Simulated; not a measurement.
## C₄H₄F₂: geometry relaxation

System: C₄H₄F₂.
Method: RKS r2SCAN-D4/def2-TZVPP.

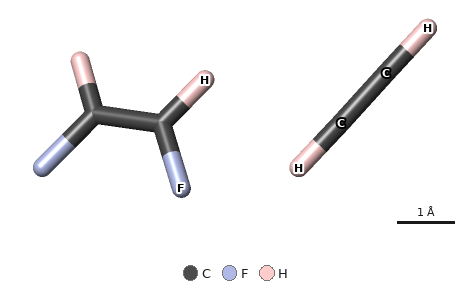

Fig. 1: The input geometry (stick view, seen at a tilt).

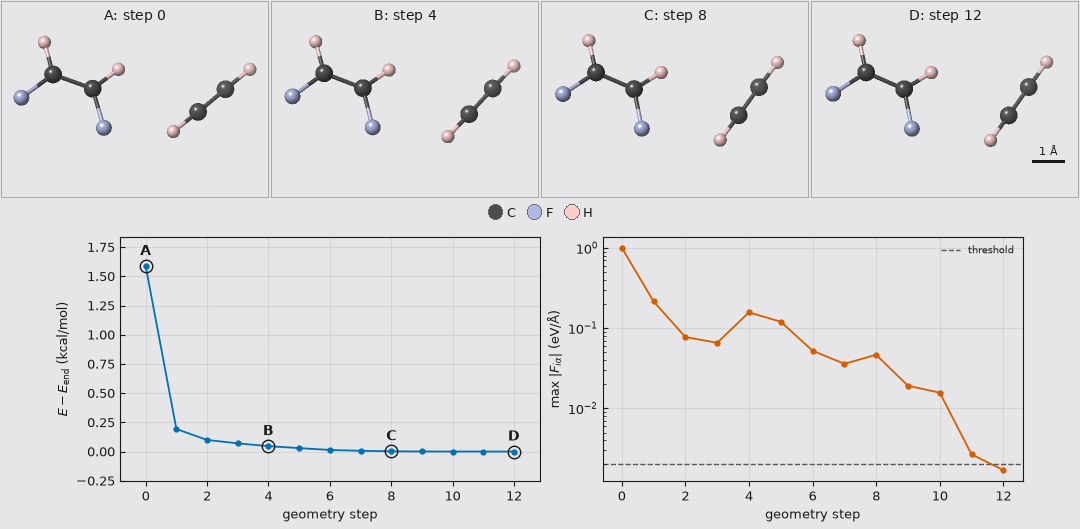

Fig. 2: Frames of the relaxation (ball-and-stick view, seen at a tilt) above the curves, on which the letters mark them (the first geometry is step 0 here and step 1 in the log).

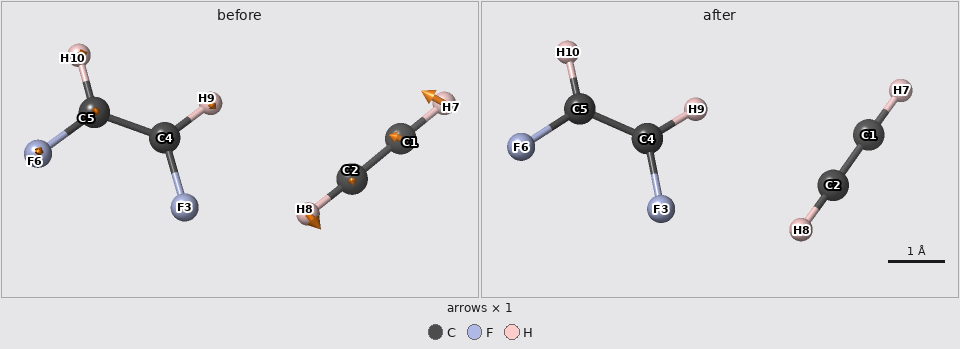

Fig. 3: Before (left) and after (right) the relaxation, at one scale (ball-and-stick view, seen at a tilt). The orange arrows give the displacements, at true length. After 12 geometry steps the energy has fallen by 1.59 kcal/mol. Largest force component: 1 eV/Å at the start, 0.0017 eV/Å at the end. H7 moves most after the best rigid fit: 0.48 Å. Largest moves by element: H 0.48 Å, C 0.23 Å, F 0.14 Å. Among the contacts that change: C1–C2 1.220 → 1.200 Å, C4–H9 1.101 → 1.081 Å, C4–C5 1.342 → 1.323 Å, C1–H7 1.082 → 1.063 Å. (Atoms are counted from 1 in the order of the input.)

The input and output of the run follow.

The input
```yaml
crystal:
  periodic: [false, false, false]
  atoms:
    - { symbol: C, position_ang: [1.98214386, 2.92907633, -1.66238636] }
    - { symbol: C, position_ang: [1.99106954, 2.08574622, -0.78024412] }
    - { symbol: F, position_ang: [0.62616024, -0.30794452, 0.77138585] }
    - { symbol: C, position_ang: [-0.45777574, -0.25849276, -0.0262193] }
    - { symbol: C, position_ang: [-1.49442749, -1.09969858, 0.1092348] }
    - { symbol: F, position_ang: [-1.54799802, -2.05781482, 1.0412637] }
    - { symbol: H, position_ang: [1.9842638, 3.67985153, -2.44101622] }
    - { symbol: H, position_ang: [1.97797514, 1.32996657, -0.00400415] }
    - { symbol: H, position_ang: [-0.42207683, 0.52430849, -0.79978982] }
    - { symbol: H, position_ang: [-2.3713845, -1.04672846, -0.55532437] }
basis:
  gaussian: { orbitals: def2-TZVPP }
hamiltonian:
  xc: r2scan
  dispersion: d4
relax:
  f_tol: 0.002
  max_steps: 150
```

Launch command:
```bash
dft run input.yaml --threads 4 --pin off --max-ram 10240MiB --backend cpu --events-out ev --progress --plain --runs-dir out
```

What the program printed
```
The last accepted step is kept in [file] (removed where the run ends without a failure and the disk answers)
Engine: dft, x86_64-unknown-linux-gnu
Functional definition: r2SCAN
  parameter k0 = 0.174
  parameter k1 = 0.065
  parameter a1 = 4.9479
  exchange = r2scan_x(k0 = k0, k1 = k1, a1 = a1)
  correlation = r2scan_c
1268 factors; their error is unknown
mean field evaluation 1: about -9634.8010 eV, gradient 5.8e1 eV
mean field evaluation 2: about -9633.6760 eV, gradient 6.0e1 eV
mean field evaluation 4: about -9642.3927 eV, gradient 4.3e0 eV
mean field evaluation 8: about -9642.4301 eV, gradient 2.9e-1 eV
mean field evaluation 16: about -9642.4010 eV, gradient 2.1e-3 eV
mean field -9642.40104317 eV, -354.3517024825 hartree, gradient 6.3e-5 eV, S^2 0.000000; 0 other end points of the search recorded, 0 dependent functions left out
the calculation of the forces begins
reference -9642.40105464 eV, -354.3517029039 hartree; 23, 23 occupied and 219, 219 virtual orbitals, 1268 factors
relax step   1: F+E_penalty+E_count = -9642.43703488 eV  Δ(F+E_penalty+E_count) = +0.000e0 eV  max|allowed force component| = 1.011e0 eV/Å  Δτ_max = 0.0000 Å  (33 SCF iters, accepted)
these checks for a lower state are left out or cut short: starts, cluster_reference, orbital_swaps, neighbouring_geometries, increment
1268 factors; their error is unknown
mean field -9642.46182566 eV, -354.3539361977 hartree, gradient 2.9e-5 eV, S^2 0.000000; 0 other end points of the search recorded, 0 dependent functions left out
[... from here on the field's lines of each further geometry are left out, up to the last ...]
relax step   2: F+E_penalty+E_count = -9642.49749644 eV  Δ(F+E_penalty+E_count) = -6.046e-2 eV  max|allowed force component| = 2.159e-1 eV/Å  Δτ_max = 0.1098 Å  (34 SCF iters, accepted)
relax step   3: F+E_penalty+E_count = -9642.50154678 eV  Δ(F+E_penalty+E_count) = -4.050e-3 eV  max|allowed force component| = 7.765e-2 eV/Å  Δτ_max = 0.0428 Å  (34 SCF iters, accepted)
relax step   4: F+E_penalty+E_count = -9642.50280956 eV  Δ(F+E_penalty+E_count) = -1.263e-3 eV  max|allowed force component| = 6.574e-2 eV/Å  Δτ_max = 0.0545 Å  (35 SCF iters, accepted)
relax step   5: F+E_penalty+E_count = -9642.50384657 eV  Δ(F+E_penalty+E_count) = -1.037e-3 eV  max|allowed force component| = 1.574e-1 eV/Å  Δτ_max = 0.0790 Å  (33 SCF iters, accepted)
relax step   6: F+E_penalty+E_count = -9642.50458077 eV  Δ(F+E_penalty+E_count) = -7.342e-4 eV  max|allowed force component| = 1.204e-1 eV/Å  Δτ_max = 0.0582 Å  (33 SCF iters, accepted)
relax step   7: F+E_penalty+E_count = -9642.50525044 eV  Δ(F+E_penalty+E_count) = -6.697e-4 eV  max|allowed force component| = 5.230e-2 eV/Å  Δτ_max = 0.0689 Å  (34 SCF iters, accepted)
relax step   8: F+E_penalty+E_count = -9642.50557898 eV  Δ(F+E_penalty+E_count) = -3.285e-4 eV  max|allowed force component| = 3.596e-2 eV/Å  Δτ_max = 0.0567 Å  (33 SCF iters, accepted)
relax step   9: F+E_penalty+E_count = -9642.50576744 eV  Δ(F+E_penalty+E_count) = -1.885e-4 eV  max|allowed force component| = 4.654e-2 eV/Å  Δτ_max = 0.0529 Å  (34 SCF iters, accepted)
relax step  10: F+E_penalty+E_count = -9642.50582617 eV  Δ(F+E_penalty+E_count) = -5.873e-5 eV  max|allowed force component| = 1.914e-2 eV/Å  Δτ_max = 0.0148 Å  (36 SCF iters, accepted)
relax step  11: F+E_penalty+E_count = -9642.50585098 eV  Δ(F+E_penalty+E_count) = -2.482e-5 eV  max|allowed force component| = 1.570e-2 eV/Å  Δτ_max = 0.0080 Å  (37 SCF iters, accepted)
relax step  12: F+E_penalty+E_count = -9642.50585647 eV  Δ(F+E_penalty+E_count) = -5.489e-6 eV  max|allowed force component| = 2.663e-3 eV/Å  Δτ_max = 0.0018 Å  (37 SCF iters, accepted)
the calculation of the forces begins
reference -9642.46913459 eV, -354.3542047957 hartree; 23, 23 occupied and 219, 219 virtual orbitals, 1268 factors
relax step  13: F+E_penalty+E_count = -9642.50585702 eV  Δ(F+E_penalty+E_count) = -5.529e-7 eV  max|allowed force component| = 1.699e-3 eV/Å  Δτ_max = 0.0008 Å  (37 SCF iters, accepted)
1268 factors; their error is unknown
mean field evaluation 128: about -9642.4691 eV, gradient 1.3e-3 eV
mean field -9642.46912318 eV, -354.3542043766 hartree, gradient 2.8e-5 eV, S^2 0.000000; 1 other end points of the search recorded, 0 dependent functions left out
the calculation of the forces begins
reference -9642.46913459 eV, -354.3542047957 hartree; 23, 23 occupied and 219, 219 virtual orbitals, 1268 factors
Total energy: -9642.50586843 eV, -354.3555547395 hartree
Atom 0 at     1.809538     2.785456    -1.628683 Å, force    -0.001187    -0.001494     0.000641 eV/Å
Atom 1 at     2.081106     2.072912    -0.702388 Å, force     0.001549     0.001699    -0.000517 eV/Å
Atom 2 at     0.610023    -0.363618     0.814220 Å, force    -0.000032    -0.000146    -0.000053 eV/Å
Atom 3 at    -0.417231    -0.228229    -0.039530 Å, force    -0.000229    -0.000049     0.000010 eV/Å
Atom 4 at    -1.483319    -1.009365     0.023481 Å, force    -0.000107     0.000843    -0.000691 eV/Å
Atom 5 at    -1.606174    -1.979503     0.937019 Å, force     0.000193    -0.000097     0.000245 eV/Å
Atom 6 at     1.579128     3.422541    -2.448407 Å, force     0.000250     0.000555    -0.000360 eV/Å
Atom 7 at     2.308156     1.433359     0.117552 Å, force    -0.000664    -0.000761     0.000307 eV/Å
Atom 8 at    -0.292054     0.562202    -0.766617 Å, force     0.000245    -0.000155     0.000143 eV/Å
Atom 9 at    -2.321223    -0.917485    -0.653747 Å, force    -0.000018    -0.000395     0.000274 eV/Å
Dipole moment:    -0.175122     0.233028    -0.361938 e Å
```

Trajectory as extended XYZ (Å, eV, eV/Å), 13 frames, from step=1 to step=13
```
10
Properties=species:S:1:pos:R:3:forces:R:3 step=1 energy=-9642.43704
C     1.9821    2.9291   -1.6624    0.0110  -0.9490   0.9930
C     1.9911    2.0857   -0.7802   -0.0340   0.9516  -1.0112
F     0.6262   -0.3079    0.7714   -0.2102  -0.0605  -0.0747
C    -0.4578   -0.2585   -0.0262   -0.6811  -0.2255  -0.2640
C    -1.4944   -1.0997    0.1092    0.2876   0.6382  -0.4672
F    -1.5480   -2.0578    1.0413    0.0643   0.1394  -0.0892
H     1.9843    3.6799   -2.4410    0.0012  -0.4690   0.4882
H     1.9780    1.3300   -0.0040    0.0475   0.4915  -0.4784
H    -0.4221    0.5243   -0.7998   -0.0026  -0.4604   0.4771
H    -2.3714   -1.0467   -0.5553    0.5163  -0.0564   0.4265
10
Properties=species:S:1:pos:R:3:forces:R:3 step=2 energy=-9642.49750
C     1.9851    2.9314   -1.6631   -0.0010   0.0615  -0.0648
C     2.0408    2.1193   -0.7801   -0.0274  -0.0936   0.0793
F     0.5938   -0.3327    0.7769   -0.0757  -0.0257  -0.0404
C    -0.4804   -0.2762   -0.0296   -0.1414  -0.0118  -0.0551
C    -1.5090   -1.1051    0.0989    0.0234   0.2159  -0.1718
F    -1.5641   -2.0588    1.0328    0.0348   0.0120  -0.0006
H     1.9465    3.6580   -2.4456    0.0076  -0.1384   0.1492
H     2.0710    1.3880    0.0013    0.0179   0.1645  -0.1593
H    -0.4385    0.5034   -0.7858    0.0251  -0.1336   0.1356
H    -2.3772   -1.0491   -0.5529    0.1368  -0.0507   0.1278
10
Properties=species:S:1:pos:R:3:forces:R:3 step=3 energy=-9642.50155
C     1.9651    2.9125   -1.6558   -0.0001   0.0258  -0.0273
C     2.0363    2.1058   -0.7711   -0.0166  -0.0333   0.0230
F     0.5954   -0.3299    0.7728   -0.0250  -0.0066   0.0162
C    -0.4777   -0.2619   -0.0320    0.0221  -0.0189  -0.0233
C    -1.5048   -1.0861    0.0935    0.0030   0.0198  -0.0776
F    -1.5546   -2.0435    1.0240    0.0096  -0.0047   0.0368
H     1.9137    3.6320   -2.4368   -0.0029   0.0051  -0.0071
H     2.0827    1.3834    0.0093    0.0201   0.0009   0.0130
H    -0.4237    0.5076   -0.7898    0.0143   0.0232   0.0180
H    -2.3645   -1.0415   -0.5613   -0.0245  -0.0114   0.0283
10
Properties=species:S:1:pos:R:3:forces:R:3 step=4 energy=-9642.50281
C     1.9448    2.8939   -1.6514    0.0087  -0.0542   0.0623
C     2.0450    2.0995   -0.7573   -0.0181   0.0518  -0.0657
F     0.5940   -0.3280    0.7735    0.0036  -0.0214   0.0063
C    -0.4704   -0.2589   -0.0422    0.0194   0.0271   0.0250
C    -1.4995   -1.0802    0.0786   -0.0304   0.0176   0.0031
F    -1.5543   -2.0323    1.0151    0.0140  -0.0227   0.0149
H     1.8683    3.6021   -2.4399   -0.0063   0.0202  -0.0252
H     2.1190    1.3894    0.0314    0.0146  -0.0185   0.0290
H    -0.4142    0.5205   -0.7882    0.0246   0.0229  -0.0285
H    -2.3646   -1.0277   -0.5667   -0.0301  -0.0228  -0.0211
10
Properties=species:S:1:pos:R:3:forces:R:3 step=5 energy=-9642.50385
C     1.9154    2.8694   -1.6456    0.0269  -0.1339   0.1574
C     2.0598    2.0924   -0.7399   -0.0277   0.1292  -0.1529
F     0.5937   -0.3310    0.7764    0.0033  -0.0127   0.0020
C    -0.4639   -0.2492   -0.0470    0.0178   0.0249   0.0156
C    -1.4985   -1.0652    0.0653   -0.0209  -0.0034   0.0184
F    -1.5584   -2.0196    1.0006    0.0046  -0.0096   0.0007
H     1.8000    3.5626   -2.4446   -0.0025  -0.0181   0.0172
H     2.1754    1.3983    0.0600   -0.0003   0.0215  -0.0226
H    -0.3938    0.5328   -0.7897    0.0137   0.0102  -0.0168
H    -2.3617   -1.0120   -0.5827   -0.0150  -0.0082  -0.0189
10
Properties=species:S:1:pos:R:3:forces:R:3 step=6 energy=-9642.50458
C     1.8906    2.8501   -1.6422    0.0242  -0.1002   0.1204
C     2.0631    2.0858   -0.7311   -0.0201   0.0983  -0.1157
F     0.5963   -0.3391    0.7861    0.0001  -0.0028  -0.0033
C    -0.4537   -0.2424   -0.0457    0.0210   0.0195   0.0078
C    -1.4954   -1.0512    0.0551   -0.0162  -0.0205   0.0236
F    -1.5658   -2.0095    0.9865   -0.0023   0.0015  -0.0088
H     1.7502    3.5327   -2.4468   -0.0005  -0.0264   0.0271
H     2.2050    1.4030    0.0746   -0.0063   0.0270  -0.0323
H    -0.3683    0.5420   -0.7848    0.0044   0.0015  -0.0059
H    -2.3540   -0.9932   -0.5989   -0.0042   0.0020  -0.0130
10
Properties=species:S:1:pos:R:3:forces:R:3 step=7 energy=-9642.50525
C     1.8591    2.8274   -1.6397    0.0118  -0.0427   0.0523
C     2.0620    2.0780   -0.7237   -0.0051   0.0448  -0.0501
F     0.6019   -0.3534    0.8039   -0.0109   0.0077  -0.0134
C    -0.4370   -0.2359   -0.0397    0.0062  -0.0015   0.0011
C    -1.4899   -1.0333    0.0429    0.0054  -0.0160   0.0151
F    -1.5805   -1.9981    0.9666   -0.0064   0.0134  -0.0158
H     1.6910    3.4974   -2.4495    0.0009  -0.0244   0.0259
H     2.2317    1.4080    0.0871   -0.0079   0.0213  -0.0274
H    -0.3303    0.5519   -0.7732   -0.0058  -0.0119   0.0107
H    -2.3401   -0.9638   -0.6218    0.0118   0.0092   0.0015
10
Properties=species:S:1:pos:R:3:forces:R:3 step=8 energy=-9642.50558
C     1.8368    2.8100   -1.6366    0.0082  -0.0293   0.0360
C     2.0679    2.0749   -0.7160   -0.0017   0.0318  -0.0341
F     0.6046   -0.3609    0.8129   -0.0096   0.0078  -0.0147
C    -0.4271   -0.2326   -0.0377   -0.0023  -0.0094   0.0078
C    -1.4867   -1.0224    0.0335    0.0133  -0.0035   0.0127
F    -1.5924   -1.9903    0.9522   -0.0052   0.0091  -0.0128
H     1.6431    3.4671   -2.4509    0.0017  -0.0184   0.0203
H     2.2622    1.4173    0.0991   -0.0081   0.0148  -0.0208
H    -0.3092    0.5578   -0.7665   -0.0065  -0.0101   0.0057
H    -2.3313   -0.9427   -0.6371    0.0103   0.0071   0.0001
10
Properties=species:S:1:pos:R:3:forces:R:3 step=9 energy=-9642.50577
C     1.8181    2.7932   -1.6316    0.0110  -0.0365   0.0453
C     2.0767    2.0727   -0.7068   -0.0073   0.0401  -0.0465
F     0.6078   -0.3624    0.8146   -0.0072   0.0043  -0.0069
C    -0.4209   -0.2286   -0.0384   -0.0052  -0.0152   0.0058
C    -1.4846   -1.0133    0.0267    0.0157   0.0040   0.0005
F    -1.6010   -1.9836    0.9412   -0.0027   0.0053  -0.0045
H     1.5994    3.4374   -2.4499    0.0041  -0.0159   0.0194
H     2.2941    1.4272    0.1119   -0.0077   0.0120  -0.0177
H    -0.2973    0.5619   -0.7658   -0.0046  -0.0019   0.0021
H    -2.3244   -0.9263   -0.6490    0.0040   0.0037   0.0025
10
Properties=species:S:1:pos:R:3:forces:R:3 step=10 energy=-9642.50583
C     1.8140    2.7890   -1.6299   -0.0012  -0.0028   0.0020
C     2.0811    2.0737   -0.7042    0.0020   0.0048  -0.0033
F     0.6081   -0.3623    0.8142   -0.0021  -0.0004  -0.0051
C    -0.4196   -0.2290   -0.0396   -0.0034  -0.0014   0.0075
C    -1.4841   -1.0124    0.0245    0.0012   0.0078   0.0016
F    -1.6042   -1.9820    0.9390    0.0008   0.0001  -0.0033
H     1.5874    3.4288   -2.4495    0.0052  -0.0150   0.0191
H     2.3053    1.4320    0.1157   -0.0068   0.0124  -0.0176
H    -0.2965    0.5624   -0.7660    0.0004  -0.0034  -0.0012
H    -2.3235   -0.9218   -0.6512    0.0040  -0.0022   0.0002
10
Properties=species:S:1:pos:R:3:forces:R:3 step=11 energy=-9642.50585
C     1.8110    2.7862   -1.6288   -0.0062   0.0109  -0.0157
C     2.0817    2.0732   -0.7027    0.0065  -0.0101   0.0152
F     0.6095   -0.3626    0.8135   -0.0012   0.0009   0.0008
C    -0.4186   -0.2279   -0.0393    0.0032  -0.0020  -0.0017
C    -1.4839   -1.0100    0.0243   -0.0005  -0.0013  -0.0049
F    -1.6053   -1.9806    0.9375   -0.0003   0.0011   0.0013
H     1.5812    3.4239   -2.4485    0.0019  -0.0041   0.0056
H     2.3084    1.4332    0.1172   -0.0026   0.0031  -0.0050
H    -0.2942    0.5621   -0.7671   -0.0004   0.0011   0.0017
H    -2.3218   -0.9193   -0.6532   -0.0004   0.0003   0.0027
10
Properties=species:S:1:pos:R:3:forces:R:3 step=12 energy=-9642.50586
C     1.8099    2.7855   -1.6287   -0.0021   0.0004  -0.0019
C     2.0810    2.0727   -0.7025    0.0027   0.0003   0.0017
F     0.6100   -0.3629    0.8140   -0.0003  -0.0002   0.0000
C    -0.4175   -0.2279   -0.0395   -0.0001  -0.0003  -0.0001
C    -1.4833   -1.0095    0.0236   -0.0004   0.0011  -0.0017
F    -1.6056   -1.9798    0.9371    0.0003   0.0002   0.0003
H     1.5798    3.4228   -2.4483    0.0005  -0.0004   0.0008
H     2.3078    1.4329    0.1174   -0.0011  -0.0001  -0.0007
H    -0.2928    0.5625   -0.7667    0.0003  -0.0003   0.0006
H    -2.3213   -0.9179   -0.6536    0.0003  -0.0006   0.0009
10
Properties=species:S:1:pos:R:3:forces:R:3 step=13 energy=-9642.50586
C     1.8095    2.7855   -1.6287   -0.0012  -0.0015   0.0006
C     2.0811    2.0729   -0.7024    0.0015   0.0017  -0.0005
F     0.6100   -0.3636    0.8142    0.0000  -0.0001  -0.0001
C    -0.4172   -0.2282   -0.0395   -0.0002   0.0000   0.0000
C    -1.4833   -1.0094    0.0235   -0.0001   0.0008  -0.0007
F    -1.6062   -1.9795    0.9370    0.0002  -0.0001   0.0002
H     1.5791    3.4225   -2.4484    0.0003   0.0006  -0.0004
H     2.3082    1.4334    0.1176   -0.0007  -0.0008   0.0003
H    -0.2921    0.5622   -0.7666    0.0002  -0.0002   0.0001
H    -2.3212   -0.9175   -0.6537    0.0000  -0.0004   0.0003
```

Results in brief

```csv
quantity,value
outcome,converged
total energy,−9642.5059 eV
mean-field energy,−9642.4691 eV
SCF solution under orbital rotations,stable
largest force (length of the vector) at the end,0.002 eV/Å
hardware,"4 threads of Intel Xeon @ 2.50GHz (Skylake/Cascade Lake), 189 GiB of memory available, shared host"
wall time,73 s (CPU time 4.3 min)
peak memory,0.31 GiB
```
